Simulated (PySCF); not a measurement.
# Si$_{2}$H$_{5}$O$_{2}$: property calculation

System: Si$_{2}$H$_{5}$O$_{2}$, multiplicity 2.
Method: PBE0/ccECP-cc-pVDZ, UKS, core potentials ccecp (PySCF 2.14.0).

The geometry comes from this level: PBE0-D4/def2-TZVP.

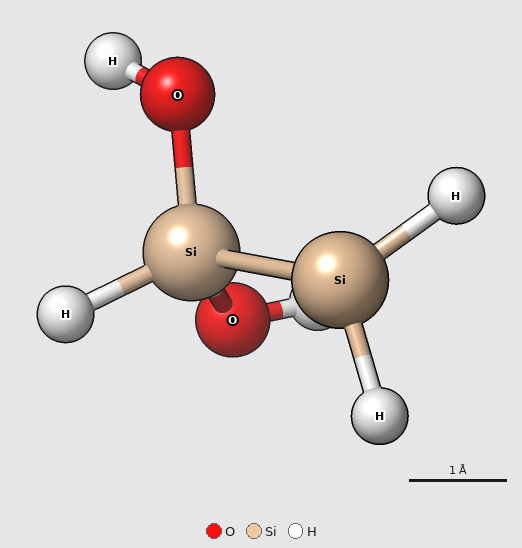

Figure 1. The structure as given in the input (ball-and-stick view, seen at a tilt). Bond lengths as drawn: H–O 0.96 Å, H–Si 1.48 to 1.49 Å, O–Si 1.65 Å and Si–Si 2.33 Å.

### Key numbers

- outcome: converged
- total energy: −42.837757 hartree
- basis functions: 77
- ⟨S²⟩: 0.755
- dipole moment: 1.15 D
- hardware: 1 thread of Arm Neoverse V1, 24 GiB of memory available, shared host
- wall time: 26 s
- peak memory: 0.39 GiB

### The input (calc.py)
```python
from pyscf import gto, dft

molecule = gto.Mole()
molecule.atom = '''
O      1.847774     2.544138    -1.233802
Si     1.186559     0.004913     0.441629
O      1.919206    -2.632577    -1.035003
Si    -3.083088    -0.519297     1.388382
H      0.873242     2.827786    -2.735001
H      2.749363     0.360371     2.742560
H      3.663423    -2.904887    -1.446963
H     -4.674238    -1.488159    -0.719986
H     -4.315001     1.719651     2.566059
'''
molecule.spin = 1
molecule.max_memory = 1860
molecule.verbose = 3
molecule.unit = 'bohr'
molecule.ecp = 'ccecp'
molecule.basis = 'ccecp-cc-pvdz'
molecule.build()

mf = dft.UKS(molecule)
mf.xc = 'pbe0'
mf.grids.level = 4
mf.conv_tol = 1e-10
mf.kernel()
if not mf.converged:
    mf = mf.newton().run(mf.mo_coeff, mf.mo_occ)

energy = mf.e_tot
print('E = %.10f Eh' % energy)
dip = mf.dip_moment()
pop, q = mf.mulliken_pop()
quad = mf.quad_moment()
```

Launch command:
```bash
OMP_NUM_THREADS=1 python calc.py
```

### The program's output
```
WARN: HOMO -0.199212947492998 >= LUMO -0.199212947492998

converged SCF energy = -42.8377565603964  <S^2> = 0.75463737  2S+1 = 2.004632
E = -42.8377565604 Eh
Dipole moment(X, Y, Z, Debye):  0.58013, -0.05824, -0.99576
 ** Mulliken pop       alpha | beta **
pop of  0 O 2s        0.92059 | 0.91948
pop of  0 O 3s       -0.08212 | -0.08123
pop of  0 O 2px       0.85995 | 0.83938
pop of  0 O 2py       0.84755 | 0.84461
pop of  0 O 2pz       0.78172 | 0.77769
pop of  0 O 3px      -0.00955 | -0.00646
pop of  0 O 3py      -0.03458 | -0.03398
pop of  0 O 3pz      -0.07391 | -0.07321
pop of  0 O 3dxy      0.00069 | 0.00070
pop of  0 O 3dyz      0.00049 | 0.00048
pop of  0 O 3dz^2     0.00057 | 0.00058
pop of  0 O 3dxz      0.00155 | 0.00153
pop of  0 O 3dx2-y2    0.00094 | 0.00094
pop of  1 Si 3s        0.66012 | 0.65650
pop of  1 Si 4s       -0.02068 | -0.01999
pop of  1 Si 3px       0.20307 | 0.20107
pop of  1 Si 3py       0.09421 | 0.09272
pop of  1 Si 3pz       0.19895 | 0.19858
pop of  1 Si 4px       0.14893 | 0.14821
pop of  1 Si 4py       0.14540 | 0.14597
pop of  1 Si 4pz       0.13444 | 0.13515
pop of  1 Si 3dxy      0.04671 | 0.04476
pop of  1 Si 3dyz      0.06708 | 0.06540
pop of  1 Si 3dz^2     0.05009 | 0.04865
pop of  1 Si 3dxz      0.04215 | 0.04098
pop of  1 Si 3dx2-y2    0.07192 | 0.06702
pop of  2 O 2s        0.91872 | 0.91868
pop of  2 O 3s       -0.08190 | -0.08195
pop of  2 O 2px       0.76557 | 0.76548
pop of  2 O 2py       0.84386 | 0.84079
pop of  2 O 2pz       0.87245 | 0.86987
pop of  2 O 3px      -0.07111 | -0.07086
pop of  2 O 3py      -0.03867 | -0.03844
pop of  2 O 3pz      -0.00802 | -0.00761
pop of  2 O 3dxy      0.00041 | 0.00039
pop of  2 O 3dyz      0.00076 | 0.00077
pop of  2 O 3dz^2     0.00069 | 0.00069
pop of  2 O 3dxz      0.00032 | 0.00032
pop of  2 O 3dx2-y2    0.00206 | 0.00207
pop of  3 Si 3s        0.82926 | 0.73256
pop of  3 Si 4s       -0.00881 | -0.01400
pop of  3 Si 3px       0.28888 | 0.26082
pop of  3 Si 3py       0.57927 | 0.14971
pop of  3 Si 3pz       0.58867 | 0.15376
pop of  3 Si 4px       0.12604 | 0.12744
pop of  3 Si 4py       0.06573 | 0.05719
pop of  3 Si 4pz       0.05873 | 0.05881
pop of  3 Si 3dxy      0.00995 | 0.01001
pop of  3 Si 3dyz      0.00793 | 0.00954
pop of  3 Si 3dz^2     0.00537 | 0.00709
pop of  3 Si 3dxz      0.01412 | 0.01472
pop of  3 Si 3dx2-y2    0.01030 | 0.01287
pop of  4 H 1s        0.53986 | 0.54241
pop of  4 H 2s       -0.20896 | -0.21046
pop of  4 H 2px       0.01204 | 0.01216
pop of  4 H 2py       0.01005 | 0.01007
pop of  4 H 2pz       0.01436 | 0.01419
pop of  5 H 1s        0.67902 | 0.68272
pop of  5 H 2s       -0.19056 | -0.19016
pop of  5 H 2px       0.00188 | 0.00185
pop of  5 H 2py       0.00013 | 0.00012
pop of  5 H 2pz       0.00322 | 0.00326
pop of  6 H 1s        0.53995 | 0.54115
pop of  6 H 2s       -0.20859 | -0.20888
pop of  6 H 2px       0.01609 | 0.01609
pop of  6 H 2py       0.00996 | 0.00991
pop of  6 H 2pz       0.01041 | 0.01037
pop of  7 H 1s        0.65823 | 0.67282
pop of  7 H 2s       -0.20072 | -0.19453
pop of  7 H 2px       0.00207 | 0.00202
pop of  7 H 2py       0.00190 | 0.00056
pop of  7 H 2pz       0.00336 | 0.00309
pop of  8 H 1s        0.65996 | 0.67153
pop of  8 H 2s       -0.19781 | -0.19220
pop of  8 H 2px       0.00154 | 0.00150
pop of  8 H 2py       0.00362 | 0.00344
pop of  8 H 2pz       0.00211 | 0.00072
In total            13.00000 | 12.00000
 ** Mulliken atomic charges   ( Nelec_alpha | Nelec_beta ) **
charge of  0O =     -0.40441  (     3.21389      3.19052 )
charge of  1Si =      0.33260  (     1.84239      1.82501 )
charge of  2O =     -0.40535  (     3.20515      3.20020 )
charge of  3Si =     -0.15596  (     2.57544      1.58052 )
charge of  4H =      0.26426  (     0.36736      0.36838 )
charge of  5H =      0.00853  (     0.49368      0.49779 )
charge of  6H =      0.26354  (     0.36783      0.36864 )
charge of  7H =      0.05121  (     0.46484      0.48395 )
charge of  8H =      0.04558  (     0.46943      0.48499 )
Traceless quadrupole moment (Debye*A):
```
